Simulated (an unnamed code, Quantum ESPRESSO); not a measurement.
# puckered GeS, 1 layer: response to a perpendicular field, part 3 of 6

Wanted: polarisability and gap of puckered GeS, 1 layer against a perpendicular field.

Quantum ESPRESSO 7.5; plane-wave DFT, LDA, GBRV ultrasoft pseudopotentials; geometry and cross-check by the unnamed code with PAW datasets.

So far. Step 3 (Ground state: no field): The run needed 11 iterations to bring the estimated error under 1e-09 Ry; the largest force on any atom, held or free, is 0.37 eV/Å. Step 4 (Potential by pp.x): The vacuum is flat to 0.1 meV/Å, so its level is well defined. Inside the slab the curve depends on the local part of the pseudopotentials; only the vacuum level has a meaning of its own.

## 5. Band structure: no field

The density is frozen and the levels are solved along a path.

f0.bands.in

```
&control
  prefix = 'f0.bands'
  outdir = './out'
  pseudo_dir = './pseudo'
  calculation = 'bands'
  tefield = .true.
  dipfield = .true.
/
&system
  ibrav = 0
  nat = 4
  ntyp = 2
  ecutwfc = 40
  ecutrho = 200
  occupations = 'smearing'
  smearing = 'fd'
  degauss = 0.004
  edir = 3
  emaxpos = 0.97
  eopreg = 0.04
  eamp = 0.0
  nbnd = 26
/
&electrons
  conv_thr = 1e-07
  mixing_beta = 0.4
  electron_maxstep = 120
  mixing_mode = 'local-TF'
/
ATOMIC_SPECIES
  Ge  72.6300  ge_lda_v1.4.uspp.F.UPF
  S   32.0600  s_lda_v1.4.uspp.F.UPF
CELL_PARAMETERS angstrom
  4.54359089318401 0.00000000000000 -0.00000000000000
  0.00000000000000 3.63415670882300 0.00000000000000
  -0.00000000000000 0.00000000000000 19.44000000000000
ATOMIC_POSITIONS crystal
  Ge  0.069607640105 0.000000000000 0.433871187628
  S   0.430397805747 0.500000000000 0.445724041331
  S   0.930390427122 0.000000000000 0.554275580914
  Ge  0.569604127026 0.500000000000 0.566129190126
K_POINTS crystal_b
5
  0.0000000000 0.0000000000 0.0000000000 14
  0.5000000000 0.0000000000 0.0000000000 14
  0.5000000000 0.5000000000 0.0000000000 14
  0.0000000000 0.5000000000 0.0000000000 14
  0.0000000000 0.0000000000 0.0000000000 1
```

Run with:

```
$ cp -r out/f0.save out/f0.bands.save
$ cp out/f0.xml out/f0.bands.xml
$ OMP_NUM_THREADS=1 mpirun -n 4 pw.x -nk 4 -in f0.bands.in > f0.bands.out
```

Log:

```text
[banner, memory and clock lines left out]
Program PWSCF v.7.5 starts

          URL

     Presently no symmetry can be used with electric field

     Atomic positions and unit cell read from directory:
     ./out/f0.bands.save/

     G-vector sticks info

     bravais-lattice index     =            0
     lattice parameter (alat)  =       8.5861  a.u.
     unit-cell volume          =    2166.1859 (a.u.)^3
     number of atoms/cell      =            4
     number of atomic types    =            2
     number of electrons       =        40.00
     number of Kohn-Sham states=           26
     kinetic-energy cutoff     =      40.0000  Ry
     charge density cutoff     =     200.0000  Ry
     Exchange-correlation=  SLA  PZ   NOGX NOGC
                           (   1   1   0   0   0   0   0)

     celldm(1)=   8.586142  celldm(2)=   0.000000  celldm(3)=   0.000000
     celldm(4)=   0.000000  celldm(5)=   0.000000  celldm(6)=   0.000000

     crystal axes: (cart. coord. in units of alat)
               a(1) = (   1.000000   0.000000  -0.000000 )
               a(2) = (   0.000000   0.799842   0.000000 )
               a(3) = (  -0.000000   0.000000   4.278554 )

     reciprocal axes: (cart. coord. in units 2 pi/alat)
               b(1) = (  1.000000 -0.000000  0.000000 )
               b(2) = ( -0.000000  1.250246 -0.000000 )
               b(3) = (  0.000000 -0.000000  0.233724 )

     PseudoPot. # 1 for Ge read from file:
     ./pseudo/ge_lda_v1.4.uspp.F.UPF
     Pseudo is Ultrasoft + core correction, Zval = 14.0
     Generated by new atomic code, or converted to UPF format
     Using radial grid of  873 points,  6 beta functions with:
                l(1) =   0
                l(2) =   0
                l(3) =   1
                l(4) =   1
                l(5) =   2
                l(6) =   2
     Q(r) pseudized with  8 coefficients,  rinner =    1.400   1.400   1.400
                                                       1.400   1.400

     PseudoPot. # 2 for S  read from file:
     ./pseudo/s_lda_v1.4.uspp.F.UPF
     Pseudo is Ultrasoft + core correction, Zval =  6.0
     Generated by new atomic code, or converted to UPF format
     Using radial grid of  907 points,  6 beta functions with:
                l(1) =   0
                l(2) =   0
                l(3) =   1
                l(4) =   1
                l(5) =   2
                l(6) =   2
     Q(r) pseudized with  8 coefficients,  rinner =    1.300   1.300   1.300
                                                       1.300   1.300

     atomic species   valence    mass     pseudopotential
     Ge               14.00    72.63000     Ge( 1.00)
     S                 6.00    32.06000     S ( 1.00)

     No symmetry found

   Cartesian axes

     site n.     atom                  positions (alat units)
         1        Ge     tau(   1) = (   0.0696076   0.0000000   1.8563414  )
         2        S      tau(   2) = (   0.4303978   0.3999212   1.9070545  )
         3        S      tau(   3) = (   0.9303904   0.0000000   2.3714981  )
         4        Ge     tau(   4) = (   0.5696041   0.3999212   2.4222144  )

     number of k points=    57  Fermi-Dirac smearing, width (Ry)=  0.0040
                       cart. coord. in units 2pi/alat
        k(    1) = (   0.0000000   0.0000000   0.0000000), wk =   0.0350877
        k(    2) = (   0.0357143   0.0000000   0.0000000), wk =   0.0350877
        k(    3) = (   0.0714286   0.0000000   0.0000000), wk =   0.0350877
        k(    4) = (   0.1071429   0.0000000   0.0000000), wk =   0.0350877
        k(    5) = (   0.1428571   0.0000000   0.0000000), wk =   0.0350877
        k(    6) = (   0.1785714   0.0000000   0.0000000), wk =   0.0350877
        k(    7) = (   0.2142857   0.0000000   0.0000000), wk =   0.0350877
        k(    8) = (   0.2500000   0.0000000   0.0000000), wk =   0.0350877
        k(    9) = (   0.2857143   0.0000000   0.0000000), wk =   0.0350877
        k(   10) = (   0.3214286   0.0000000   0.0000000), wk =   0.0350877
        k(   11) = (   0.3571429   0.0000000   0.0000000), wk =   0.0350877
        k(   12) = (   0.3928571   0.0000000   0.0000000), wk =   0.0350877
        k(   13) = (   0.4285714   0.0000000   0.0000000), wk =   0.0350877
        k(   14) = (   0.4642857   0.0000000   0.0000000), wk =   0.0350877
        k(   15) = (   0.5000000   0.0000000   0.0000000), wk =   0.0350877
        k(   16) = (   0.5000000   0.0446517   0.0000000), wk =   0.0350877
        k(   17) = (   0.5000000   0.0893033   0.0000000), wk =   0.0350877
        k(   18) = (   0.5000000   0.1339550   0.0000000), wk =   0.0350877
        k(   19) = (   0.5000000   0.1786066   0.0000000), wk =   0.0350877
        k(   20) = (   0.5000000   0.2232583   0.0000000), wk =   0.0350877
        k(   21) = (   0.5000000   0.2679099   0.0000000), wk =   0.0350877
        k(   22) = (   0.5000000   0.3125616   0.0000000), wk =   0.0350877
        k(   23) = (   0.5000000   0.3572132   0.0000000), wk =   0.0350877
        k(   24) = (   0.5000000   0.4018649   0.0000000), wk =   0.0350877
        k(   25) = (   0.5000000   0.4465165   0.0000000), wk =   0.0350877
        k(   26) = (   0.5000000   0.4911682   0.0000000), wk =   0.0350877
        k(   27) = (   0.5000000   0.5358198   0.0000000), wk =   0.0350877
        k(   28) = (   0.5000000   0.5804715   0.0000000), wk =   0.0350877
        k(   29) = (   0.5000000   0.6251231   0.0000000), wk =   0.0350877
        k(   30) = (   0.4642857   0.6251231   0.0000000), wk =   0.0350877
        k(   31) = (   0.4285714   0.6251231   0.0000000), wk =   0.0350877
        k(   32) = (   0.3928571   0.6251231   0.0000000), wk =   0.0350877
        k(   33) = (   0.3571429   0.6251231   0.0000000), wk =   0.0350877
        k(   34) = (   0.3214286   0.6251231   0.0000000), wk =   0.0350877
        k(   35) = (   0.2857143   0.6251231   0.0000000), wk =   0.0350877
        k(   36) = (   0.2500000   0.6251231   0.0000000), wk =   0.0350877
        k(   37) = (   0.2142857   0.6251231   0.0000000), wk =   0.0350877
        k(   38) = (   0.1785714   0.6251231   0.0000000), wk =   0.0350877
        k(   39) = (   0.1428571   0.6251231   0.0000000), wk =   0.0350877
        k(   40) = (   0.1071429   0.6251231   0.0000000), wk =   0.0350877
        k(   41) = (   0.0714286   0.6251231   0.0000000), wk =   0.0350877
        k(   42) = (   0.0357143   0.6251231   0.0000000), wk =   0.0350877
        k(   43) = (   0.0000000   0.6251231   0.0000000), wk =   0.0350877
        k(   44) = (   0.0000000   0.5804715   0.0000000), wk =   0.0350877
        k(   45) = (   0.0000000   0.5358198   0.0000000), wk =   0.0350877
[...]
k = 0.3929 0.6251 0.0000 (  9258 PWs)   bands (ev):

   -26.3671 -26.3670 -26.3500 -26.3498 -26.3250 -26.3249 -26.3200 -26.3199
   -26.2994 -26.2992 -14.3602 -14.3601  -9.8819  -9.8818  -6.2554  -6.2554
    -5.5580  -5.5579  -3.2344  -3.2343   1.1382   1.1382   2.0045   2.0045
     3.6887   3.6888

          k = 0.3571 0.6251 0.0000 (  9264 PWs)   bands (ev):

   -26.3671 -26.3669 -26.3500 -26.3498 -26.3250 -26.3249 -26.3200 -26.3199
   -26.2994 -26.2992 -14.3736 -14.3734  -9.8926  -9.8925  -6.2266  -6.2266
    -5.4356  -5.4356  -3.2305  -3.2304   1.0107   1.0107   1.8995   1.8995
     3.4964   3.4964

          k = 0.3214 0.6251 0.0000 (  9288 PWs)   bands (ev):

   -26.3670 -26.3668 -26.3500 -26.3498 -26.3250 -26.3249 -26.3201 -26.3200
   -26.2994 -26.2992 -14.3893 -14.3892  -9.9060  -9.9058  -6.1781  -6.1781
    -5.2985  -5.2985  -3.2234  -3.2233   0.8212   0.8212   1.8307   1.8307
     3.2324   3.2325

          k = 0.2857 0.6251 0.0000 (  9292 PWs)   bands (ev):

   -26.3669 -26.3667 -26.3499 -26.3498 -26.3250 -26.3249 -26.3202 -26.3201
   -26.2994 -26.2992 -14.4067 -14.4066  -9.9215  -9.9213  -6.1097  -6.1096
    -5.1538  -5.1538  -3.2123  -3.2122   0.5885   0.5886   1.7946   1.7946
     2.9166   2.9166

          k = 0.2500 0.6251 0.0000 (  9300 PWs)   bands (ev):

   -26.3668 -26.3666 -26.3499 -26.3497 -26.3250 -26.3249 -26.3203 -26.3202
   -26.2994 -26.2992 -14.4248 -14.4247  -9.9384  -9.9382  -6.0233  -6.0232
    -5.0077  -5.0076  -3.1977  -3.1976   0.3409   0.3409   1.7779   1.7779
     2.5705   2.5706

          k = 0.2143 0.6251 0.0000 (  9310 PWs)   bands (ev):

   -26.3666 -26.3665 -26.3499 -26.3497 -26.3250 -26.3249 -26.3204 -26.3203
   -26.2994 -26.2992 -14.4426 -14.4425  -9.9558  -9.9556  -5.9232  -5.9231
    -4.8654  -4.8653  -3.1820  -3.1819   0.1037   0.1037   1.7694   1.7695
     2.2124   2.2125

          k = 0.1786 0.6251 0.0000 (  9290 PWs)   bands (ev):

   -26.3665 -26.3664 -26.3498 -26.3497 -26.3251 -26.3249 -26.3205 -26.3204
   -26.2994 -26.2992 -14.4594 -14.4592  -9.9727  -9.9725  -5.8156  -5.8155
    -4.7311  -4.7310  -3.1701  -3.1700  -0.1014  -0.1013   1.7556   1.7557
     1.8646   1.8647

          k = 0.1429 0.6251 0.0000 (  9290 PWs)   bands (ev):

   -26.3664 -26.3663 -26.3498 -26.3496 -26.3251 -26.3249 -26.3206 -26.3205
   -26.2994 -26.2992 -14.4742 -14.4741  -9.9881  -9.9879  -5.7084  -5.7082
    -4.6077  -4.6077  -3.1685  -3.1684  -0.2564  -0.2563   1.5043   1.5044
     1.7698   1.7699

          k = 0.1071 0.6251 0.0000 (  9266 PWs)   bands (ev):

   -26.3664 -26.3662 -26.3498 -26.3496 -26.3251 -26.3249 -26.3207 -26.3205
   -26.2994 -26.2992 -14.4865 -14.4863 -10.0011 -10.0010  -5.6108  -5.6107
    -4.4981  -4.4980  -3.1822  -3.1821  -0.3499  -0.3499   1.1931   1.1932
     1.7642   1.7643

          k = 0.0714 0.6251 0.0000 (  9278 PWs)   bands (ev):

   -26.3663 -26.3661 -26.3498 -26.3496 -26.3251 -26.3249 -26.3208 -26.3206
   -26.2994 -26.2992 -14.4957 -14.4955 -10.0110 -10.0109  -5.5325  -5.5324
    -4.4070  -4.4070  -3.2091  -3.2090  -0.3835  -0.3834   0.9287   0.9287
     1.7607   1.7608

          k = 0.0357 0.6251 0.0000 (  9290 PWs)   bands (ev):

   -26.3663 -26.3661 -26.3497 -26.3496 -26.3251 -26.3249 -26.3208 -26.3206
   -26.2994 -26.2992 -14.5013 -14.5012 -10.0172 -10.0170  -5.4818  -5.4816
    -4.3440  -4.3439  -3.2371  -3.2370  -0.3774  -0.3773   0.7420   0.7421
     1.7585   1.7586

          k = 0.0000 0.6251 0.0000 (  9290 PWs)   bands (ev):

   -26.3663 -26.3661 -26.3497 -26.3496 -26.3251 -26.3249 -26.3208 -26.3206
   -26.2994 -26.2992 -14.5032 -14.5031 -10.0193 -10.0191  -5.4642  -5.4641
    -4.3209  -4.3209  -3.2493  -3.2491  -0.3681  -0.3680   0.6725   0.6726
     1.7577   1.7578

          k = 0.0000 0.5805 0.0000 (  9304 PWs)   bands (ev):

   -26.3662 -26.3660 -26.3501 -26.3495 -26.3254 -26.3246 -26.3209 -26.3205
   -26.2997 -26.2991 -14.6534 -14.3713 -10.1729  -9.8231  -5.5285  -5.4343
    -4.3638  -4.2955  -3.2627  -3.2036  -0.4623  -0.2361   0.5409   0.8788
     1.5076   2.0138

          k = 0.0000 0.5358 0.0000 (  9298 PWs)   bands (ev):

   -26.3659 -26.3657 -26.3508 -26.3496 -26.3258 -26.3243 -26.3208 -26.3201
   -26.3001 -26.2990 -14.8150 -14.2646 -10.2792  -9.5911  -5.6097  -5.4496
    -4.4339  -4.2764  -3.2527  -3.1236  -0.5239  -0.0653   0.5018   1.1280
     1.2851   2.2654

          k = 0.0000 0.4912 0.0000 (  9290 PWs)   bands (ev):

   -26.3656 -26.3653 -26.3517 -26.3500 -26.3263 -26.3240 -26.3207 -26.3197
   -26.3007 -26.2990 -14.9813 -14.1879 -10.3363  -9.3309  -5.6901  -5.5082
    -4.5312  -4.2604  -3.2291  -3.0158  -0.5511   0.1329   0.5603   1.0471
     1.4611   2.5007

          k = 0.0000 0.4465 0.0000 (  9282 PWs)   bands (ev):

   -26.3651 -26.3647 -26.3527 -26.3506 -26.3267 -26.3237 -26.3205 -26.3191
   -26.3013 -26.2990 -15.1466 -14.1431 -10.3465  -9.0502  -5.7553  -5.5986
    -4.6477  -4.2497  -3.2030  -2.8918  -0.5309   0.3140   0.7047   0.9087
     1.7905   2.7034

          k = 0.0000 0.4019 0.0000 (  9276 PWs)   bands (ev):

   -26.3646 -26.3639 -26.3538 -26.3515 -26.3272 -26.3235 -26.3202 -26.3184
   -26.3020 -26.2992 -15.3063 -14.1282 -10.3168  -8.7579  -5.7943  -5.7070
    -4.7735  -4.2437  -3.1866  -2.7635  -0.4476   0.3571   0.9129   0.9489
     2.1361   2.8519

          k = 0.0000 0.3572 0.0000 (  9248 PWs)   bands (ev):

   -26.3642 -26.3631 -26.3548 -26.3526 -26.3276 -26.3233 -26.3198 -26.3177
   -26.3027 -26.2994 -15.4566 -14.1383 -10.2580  -8.4631  -5.8220  -5.7995
    -4.8992  -4.2363  -3.1889  -2.6403  -0.2928   0.2538   1.1587   1.1634
     2.4756   2.9233

          k = 0.0000 0.3126 0.0000 (  9254 PWs)   bands (ev):

   -26.3640 -26.3623 -26.3557 -26.3538 -26.3281 -26.3231 -26.3194 -26.3169
   -26.3034 -26.2996 -15.5946 -14.1663 -10.1826  -8.1762  -5.9353  -5.7679
    -5.0165  -4.2179  -3.2121  -2.5288  -0.0702   0.1163   1.4125   1.4129
     2.7726   2.9130

          k = 0.0000 0.2679 0.0000 (  9252 PWs)   bands (ev):

   -26.3641 -26.3614 -26.3562 -26.3551 -26.3285 -26.3229 -26.3190 -26.3162
   -26.3040 -26.2998 -15.7180 -14.2051 -10.1026  -7.9082  -6.0410  -5.7026
    -5.1163  -4.1795  -3.2520  -2.4332  -0.0158   0.2063   1.6009   1.6394
     2.8466   2.9751

          k = 0.0000 0.2233 0.0000 (  9262 PWs)   bands (ev):

   -26.3645 -26.3606 -26.3564 -26.3562 -26.3289 -26.3228 -26.3186 -26.3155
   -26.3046 -26.3000 -15.8249 -14.2481 -10.0273  -7.6696  -6.1351  -5.6194
    -5.1836  -4.1151  -3.3022  -2.3551  -0.1321   0.5150   1.6235   1.8012
     2.7556   3.1038

          k = 0.0000 0.1786 0.0000 (  9228 PWs)   bands (ev):

   -26.3652 -26.3599 -26.3574 -26.3562 -26.3293 -26.3227 -26.3182 -26.3148
   -26.3051 -26.3002 -15.9141 -14.2899  -9.9630  -7.4696  -6.2149  -5.5561
    -5.1888  -4.0242  -3.3565  -2.2946  -0.2289   0.8241   1.4442   1.8777
     2.6588   3.2652

          k = 0.0000 0.1340 0.0000 (  9220 PWs)   bands (ev):

   -26.3659 -26.3594 -26.3583 -26.3559 -26.3296 -26.3226 -26.3179 -26.3143
   -26.3055 -26.3004 -15.9844 -14.3263  -9.9127  -7.3139  -6.2784  -5.5448
    -5.1152  -3.9136  -3.4111  -2.2507  -0.3049   1.0795   1.1632   1.9050
     2.5689   3.1974

          k = 0.0000 0.0893 0.0000 (  9231 PWs)   bands (ev):

   -26.3665 -26.3594 -26.3586 -26.3556 -26.3298 -26.3226 -26.3177 -26.3139
   -26.3058 -26.3005 -16.0351 -14.3543  -9.8774  -7.2042  -6.3243  -5.5619
    -5.0089  -3.7966  -3.4656  -2.2215  -0.3595   0.8937   1.2078   1.9741
     2.4957   3.1303

          k = 0.0000 0.0447 0.0000 (  9231 PWs)   bands (ev):

   -26.3668 -26.3597 -26.3584 -26.3555 -26.3299 -26.3225 -26.3175 -26.3136
   -26.3059 -26.3006 -16.0657 -14.3719  -9.8566  -7.1398  -6.3521  -5.5791
    -4.9233  -3.6893  -3.5234  -2.2051  -0.3925   0.7060   1.2186   2.0952
     2.4421   3.0897

          k = 0.0000 0.0000 0.0000 (  9225 PWs)   bands (ev):

   -26.3670 -26.3598 -26.3584 -26.3554 -26.3300 -26.3225 -26.3175 -26.3135
   -26.3060 -26.3006 -16.0760 -14.3779  -9.8498  -7.1185  -6.3614  -5.5857
    -4.8911  -3.6177  -3.5760  -2.1999  -0.4035   0.6391   1.2081   2.1590
     2.4178   3.0762

     XML data file, pseudopotentials, collected wavefunctions

[key lines of the parts left out:]
Dipole field          0.0000 Ry au,
```

Read from the output:

- conduction bottom, on the run's zero: -0.5511 eV
- gap by band count: 1.649 eV

Band numbers count within the set of bands kept for display. Electronic bands along the path, in eV, zero at the highest filled level of the SCF mesh; v1 is the highest filled band, c1 the lowest empty one:

| point | v4 | v3 | v2 | v1 | c1 | c2 | c3 | c4 |
| --- | --- | --- | --- | --- | --- | --- | --- | --- |
| Γ | -2.69 | -1.42 | -1.38 | 0.00 | 1.80 | 2.84 | 3.41 | 4.36 |
| X | -1.88 | -1.88 | -0.44 | -0.44 | 2.29 | 2.29 | 3.74 | 3.74 |
| S | -3.55 | -3.55 | -1.04 | -1.04 | 3.45 | 3.45 | 4.45 | 4.45 |
| Y | -2.12 | -2.12 | -1.05 | -1.05 | 1.83 | 1.83 | 2.87 | 2.87 |
| Γ | -2.69 | -1.42 | -1.38 | 0.00 | 1.80 | 2.84 | 3.41 | 4.36 |

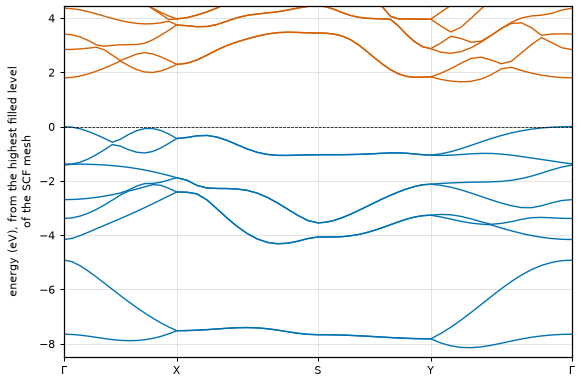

Electronic bands along the path; lines of filled and empty bands in two colours.

Along this path the valence top lies at Γ and the conduction bottom near Y.

## 6. Self-consistent run: field 0.1 V/Å

eamp is the field in Hartree atomic units (1 a.u. = 51.42 V/Å). With dipfield on, it is the field in the vacuum beside an isolated sheet. The run starts from the density of the one before.

f1.in

```
&control
  prefix = 'f1'
  outdir = './out'
  pseudo_dir = './pseudo'
  calculation = 'scf'
  tprnfor = .true.
  tefield = .true.
  dipfield = .true.
/
&system
  ibrav = 0
  nat = 4
  ntyp = 2
  ecutwfc = 40
  ecutrho = 200
  occupations = 'smearing'
  smearing = 'fd'
  degauss = 0.004
  edir = 3
  emaxpos = 0.97
  eopreg = 0.04
  eamp = 0.00194469
/
&electrons
  conv_thr = 1e-09
  mixing_beta = 0.4
  electron_maxstep = 120
  mixing_mode = 'plain'
  startingpot = 'file'
/
ATOMIC_SPECIES
  Ge  72.6300  ge_lda_v1.4.uspp.F.UPF
  S   32.0600  s_lda_v1.4.uspp.F.UPF
CELL_PARAMETERS angstrom
  4.54359089318401 0.00000000000000 -0.00000000000000
  0.00000000000000 3.63415670882300 0.00000000000000
  -0.00000000000000 0.00000000000000 19.44000000000000
ATOMIC_POSITIONS crystal
  Ge  0.069607640105 0.000000000000 0.433871187628
  S   0.430397805747 0.500000000000 0.445724041331
  S   0.930390427122 0.000000000000 0.554275580914
  Ge  0.569604127026 0.500000000000 0.566129190126
K_POINTS automatic
  8 8 1 0 0 0
```

Run with:

```
$ cp -r out/f0.save out/f1.save
$ OMP_NUM_THREADS=1 mpirun -n 4 pw.x -nk 4 -in f1.in > f1.out
```

Log:

```text
[banner, memory and clock lines left out]
Program PWSCF v.7.5 starts
[...]
number of electrons       =        40.00
     number of Kohn-Sham states=           24
     kinetic-energy cutoff     =      40.0000  Ry
     charge density cutoff     =     200.0000  Ry
[...]
number of k points=    34  Fermi-Dirac smearing, width (Ry)=  0.0040
[...]
Dense  grid:   103581 G-vectors     FFT dimensions: (  40,  32, 180)
[...]
The initial density is read from file :
[...]
negative rho (up, down):  8.081E-05 0.000E+00
[...]
Starting wfcs are   26 randomized atomic wfcs
[...]
negative rho (up, down):  8.058E-05 0.000E+00
[...]
estimated scf accuracy    <       0.00749017 Ry
[...]
negative rho (up, down):  8.057E-05 0.000E+00
[...]
estimated scf accuracy    <       0.03152105 Ry
[...]
negative rho (up, down):  8.057E-05 0.000E+00
[...]
estimated scf accuracy    <       0.00008027 Ry
[...]
negative rho (up, down):  8.062E-05 0.000E+00
[...]
estimated scf accuracy    <       0.00002807 Ry
[...]
negative rho (up, down):  8.068E-05 0.000E+00
[...]
estimated scf accuracy    <       0.00000356 Ry
[...]
negative rho (up, down):  8.071E-05 0.000E+00
[...]
estimated scf accuracy    <       0.00000011 Ry
[...]
negative rho (up, down):  8.073E-05 0.000E+00
[...]
estimated scf accuracy    <       0.00000001 Ry
[...]
negative rho (up, down):  8.074E-05 0.000E+00
[...]
estimated scf accuracy    <          1.1E-09 Ry
[...]
negative rho (up, down):  8.074E-05 0.000E+00
[...]
estimated scf accuracy    <          1.2E-09 Ry
[...]
negative rho (up, down):  8.074E-05 0.000E+00
[...]
Computed dipole along edir(3) :
        Dipole                0.0832 Ry au,          0.2116 Debye
        Dipole field          0.0005 Ry au,
        E field amplitude [Ha a.u.]:  1.9447E-03
        Potential amp.        0.1031 Ry
        Total length         35.2668 bohr
[...]
the Fermi energy is    -1.3591 ev
!    total energy              =    -474.39311839 Ry
     estimated scf accuracy    <          1.1E-10 Ry
     smearing contrib. (-TS)   =      -0.00000000 Ry
     internal energy E=F+TS    =    -474.39311839 Ry
[...]
one-electron contribution =   -1520.20485681 Ry
     hartree contribution      =     778.11713004 Ry
     xc contribution           =    -131.05271156 Ry
     ewald contribution        =     398.74760347 Ry
     electric field correction =      -0.00028353 Ry
     convergence has been achieved in  10 iterations
     negative rho (up, down):  8.074E-05 0.000E+00
[...]
Total force =     0.025287     Total SCF correction =     0.000059
[...]
```

Numbers from this step:

- free energy: -6454.4472 eV
- Fermi energy: -1.359 eV
- dipole along the normal: 0.04405 e·Å
- valence top, on the run's zero: -2.186 eV
- conduction bottom, on the run's zero: -0.5341 eV
- gap by band count: 1.652 eV

The dipole goes from 0.0000 to 0.0441 e Å, 0.4403 e Å per V/Å.

(Continued in part 4 of 6.)

[Logs are printed without paths, hosts, clocks, repeated set-up lines and the standing remarks that a program may print on its own settings, such as how far it seeks lower states.]

[Hosts, paths, dates, database ids (printed as entryN), source tags and the programs' standing remarks are cut or masked in the printed files.]

[Maps of the electrostatic potential energy from the unnamed code leave out the sawtooth potential of an applied field or a dipole correction, so their vacuum need not be flat; planar profiles and work functions include it.]
